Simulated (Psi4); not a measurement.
# Na2H2O2 ((NaOH)2 ring): HF/3-21G

Aim: the vertical electron affinity of Na2H2O2 ((NaOH)2 ring) at HF/3-21G, from 2 runs. 

The results are computed with Psi4 1.11.

1 further run of the same task is left out (set aside as unsound or not needed).

**1. The system as given**

Na2H2O2: 6 atoms, total charge 0, spin state singlet. Geometry: a GFN2-xTB relaxation, a rough one for these elements and not checked as a minimum.

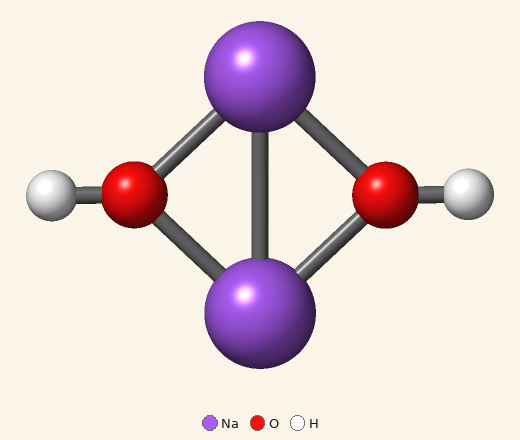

Viewed from a chosen angle; sodium purple, oxygen red, hydrogen white.

**2. Energy and forces at HF/3-21G**

File calc.py:

```python
import psi4

psi4.set_memory('1600 MB')
psi4.set_num_threads(1)
psi4.set_output_file('run.log', False)

m = psi4.geometry("""
Na     0.665710    -0.962240    -0.754340
O      1.291060     0.517460     0.470170
Na    -0.667550     0.957950     0.760030
O     -1.290950    -0.520290    -0.465710
H      2.135000     0.876180     0.767190
H     -2.133270    -0.869070    -0.777330
symmetry c1
no_reorient
no_com
""")

psi4.set_options({
    'basis': '3-21G',
    'reference': 'rhf',
    'puream': True,
    'e_convergence': 1e-09,
    'd_convergence': 1e-08,
    'scf_type': 'pk',
})

energy_value, wavefunction = psi4.gradient("scf", return_wfn=True)
print('gradient / Eh bohr^-1')
print(energy_value.np.round(6))
print(f'energy = {wavefunction.energy():.10f} Eh')
for k, v in sorted(psi4.core.scalar_variables().items()):
    print(f'{k:45s} {v:18.10f}')
```

Started as:

```bash
$ python calc.py
```

run.log:

```text
[...]
  Running in c1 symmetry.
[...]
  Nuclear repulsion =  145.955098706503804
[...]
  Multiplicity = 1
[...]
  Nalpha       = 20
  Nbeta        = 20
[...]
    Number of basis functions: 48
[...]
   @RHF iter   1:  -471.56073359908538   -1.22269e+00   1.78042e-02 ADIIS/DIIS
[...]
   @RHF iter  11:  -471.87054026745744   -1.08002e-12   9.21607e-10 DIIS
[...]
    Orbital Energies [Eh]
    ---------------------
    Doubly Occupied:
       1A    -40.109058     2A    -40.108722     3A    -20.285266
       4A    -20.285018     5A     -2.667813     6A     -2.667324
       7A     -1.392289     8A     -1.388423     9A     -1.388012
      10A     -1.387520    11A     -1.384350    12A     -1.384023
      13A     -1.133129    14A     -1.129024    15A     -0.501611
      16A     -0.472483    17A     -0.352207    18A     -0.350473
      19A     -0.342118    20A     -0.334204
[...]
  @RHF Final Energy:  -471.87054026745744
   => Energetics <=
    Nuclear Repulsion Energy =            145.9550987065038044
    One-Electron Energy =                -957.5251420559296776
    Two-Electron Energy =                 339.6995030819684303
    Total Energy =                       -471.8705402674574430
[...]
 Multipole Moments:
 ------------------------------------------------------------------------------------
     Multipole            Electronic (a.u.)      Nuclear  (a.u.)        Total (a.u.)
 ------------------------------------------------------------------------------------
 L = 1.  Multiply by 2.5417464519 to convert [e a0] to [Debye]
 Dipole X            :          0.0310701           -0.0333159           -0.0022458
 Dipole Y            :          0.1231166           -0.1185236            0.0045930
 Dipole Z            :         -0.1750812            0.1665416           -0.0085397
 Magnitude           :                                                    0.0099532
[...]
  -Total Gradient:
     Atom            X                  Y                   Z
    ------   -----------------  -----------------  -----------------
       1       -0.000383683905     0.001433672008     0.001098880006
       2       -0.010301405290    -0.004952677119    -0.004140447837
       3        0.000019725342    -0.001431886259    -0.001216786226
       4        0.010230867029     0.004767050144     0.004209577710
       5       -0.001998257134    -0.000726385308    -0.000793654824
       6        0.002432753960     0.000910226533     0.000842431170
[...]
```

On the terminal:

```text
gradient / Eh bohr^-1
[[-3.8400e-04  1.4340e-03  1.0990e-03]
 [-1.0301e-02 -4.9530e-03 -4.1400e-03]
 [ 2.0000e-05 -1.4320e-03 -1.2170e-03]
 [ 1.0231e-02  4.7670e-03  4.2100e-03]
 [-1.9980e-03 -7.2600e-04 -7.9400e-04]
 [ 2.4330e-03  9.1000e-04  8.4200e-04]]
energy = -471.8705402675 Eh
CURRENT ENERGY                                   -471.8705402675
CURRENT REFERENCE ENERGY                         -471.8705402675
DD SOLVATION ENERGY                                 0.0000000000
HF KINETIC ENERGY                                 470.4052032707
HF POTENTIAL ENERGY                              -942.2757435382
HF TOTAL ENERGY                                  -471.8705402675
HF VIRIAL RATIO                                     2.0031150527
NUCLEAR REPULSION ENERGY                          145.9550987065
ONE-ELECTRON ENERGY                              -957.5251420559
PCM POLARIZATION ENERGY                             0.0000000000
PE ENERGY                                           0.0000000000
SCF ITERATION ENERGY                             -471.8705402675
SCF ITERATIONS                                     11.0000000000
SCF TOTAL ENERGY                                 -471.8705402675
TWO-ELECTRON ENERGY                               339.6995030820
```

Wall time 2.2 s (1 thread of Intel Xeon 6975P-C (Granite Rapids), shared host); peak memory 0.19 GiB.

**3. The doublet anion at the same level**

File calc.in:

```
memory 1600 MB

molecule {
  -1 2
  Na     0.665710    -0.962240    -0.754340
  O      1.291060     0.517460     0.470170
  Na    -0.667550     0.957950     0.760030
  O     -1.290950    -0.520290    -0.465710
  H      2.135000     0.876180     0.767190
  H     -2.133270    -0.869070    -0.777330
  symmetry c1
  no_reorient
  no_com
}

set basis 3-21G
set reference uhf
set puream true
set e_convergence 1e-09
set d_convergence 1e-08
set scf_type pk
set maxiter 200

result, w = gradient('scf', return_wfn=True)
oeprop(w, 'LOWDIN_CHARGES', 'QUADRUPOLE', 'DIPOLE')
print_variables()
```

Started as:

```bash
$ psi4 -i calc.in -o calc.out -n 1
```

calc.out, cut to the lines that bear on the results:

```text
[...]
  Running in c1 symmetry.
[...]
  Nuclear repulsion =  145.955098706503804
[...]
  Multiplicity = 2
[...]
  Nalpha       = 21
  Nbeta        = 20
[...]
    Number of basis functions: 48
[...]
   @UHF iter   1:  -471.45006807544331   -1.11202e+00   1.85257e-02 ADIIS/DIIS
[...]
   @UHF iter  18:  -471.84337139646073    3.59364e-10   7.70018e-09 DIIS
[...]
   @S^2 Observed:                7.520375999E-01
[...]
  @UHF Final Energy:  -471.84337139646073
   => Energetics <=
    Nuclear Repulsion Energy =            145.9550987065038044
    One-Electron Energy =                -962.6957803842894918
    Two-Electron Energy =                 344.8973102813249625
    Total Energy =                       -471.8433713964607250
  UHF NO Occupations:
  HONO-2 :   19  A 1.9998539
  HONO-1 :   20  A 1.9992098
[...]
  -Total Gradient:
     Atom            X                  Y                   Z
    ------   -----------------  -----------------  -----------------
       1       -0.002190787040     0.004080178385     0.003224338526
       2       -0.011180751303    -0.005195927025    -0.004501373566
       3        0.001852218114    -0.004124466051    -0.003304062071
       4        0.011096598621     0.005097032155     0.004485398662
       5       -0.002738683443    -0.001101031146    -0.001046990287
       6        0.003161405053     0.001244213678     0.001142688733
[...]
 Multipole Moments:
 ------------------------------------------------------------------------------------
     Multipole            Electronic (a.u.)      Nuclear  (a.u.)        Total (a.u.)
 ------------------------------------------------------------------------------------
 L = 1.  Multiply by 2.5417464519 to convert [e a0] to [Debye]
 Dipole X            :          0.0383317           -0.0333159            0.0050159
 Dipole Y            :          0.1175705           -0.1185236           -0.0009532
 Dipole Z            :         -0.1762484            0.1665416           -0.0097069
 Magnitude           :                                                    0.0109677
 L = 2.  Multiply by 1.3450342976 to convert [e a0^2] to [Debye ang]
 Quadrupole XX       :       -199.3882833          162.6723211          -36.7159622
 Quadrupole XY       :          6.6976222            1.2925543            7.9901766
[...]
```

Run time: 2.6 s. Hardware: 1 thread of Intel Xeon 6975P-C (Granite Rapids), shared host; peak memory 0.19 GiB.

**4. What came out**

Level: HF/3-21G.

| quantity | value |
| --- | --- |
| singlet Na2H2O2: total energy | -471.87054 Eh |
| singlet Na2H2O2: dipole moment | 0.03 D |
| singlet Na2H2O2: HOMO energy | -9.09 eV |
| singlet Na2H2O2: LUMO energy | 0.75 eV |
| singlet Na2H2O2: HOMO–LUMO gap | 9.85 eV |
| singlet Na2H2O2: largest force on an atom | 0.625 eV/Å |
| doublet anion: total energy | -471.84337 Eh |
| doublet anion: HOMO energy (highest over α and β) | 0.73 eV |
| doublet anion: LUMO energy (lowest over α and β) | 2.73 eV |
| doublet anion: ⟨S²⟩ | 0.752 |
| doublet anion: largest force on an atom | 0.675 eV/Å |
| vertical electron affinity (to the doublet anion) | -0.739 eV |

The anion lies 0.74 eV (71.3 kJ/mol) above the neutral: the electron isn't bound at this level, and such a value depends on the basis. Without diffuse functions anions come out too high. Hartree–Fock misses the correlation that binds many anions. The largest force (singlet Na2H2O2) is 0.63 eV/Å: the shape isn't a stationary point for this species at this level. The HOMO (doublet anion) lies at positive energy, 0.73 eV: the electron is unbound at this level or held by a compact basis; values depend on the basis.
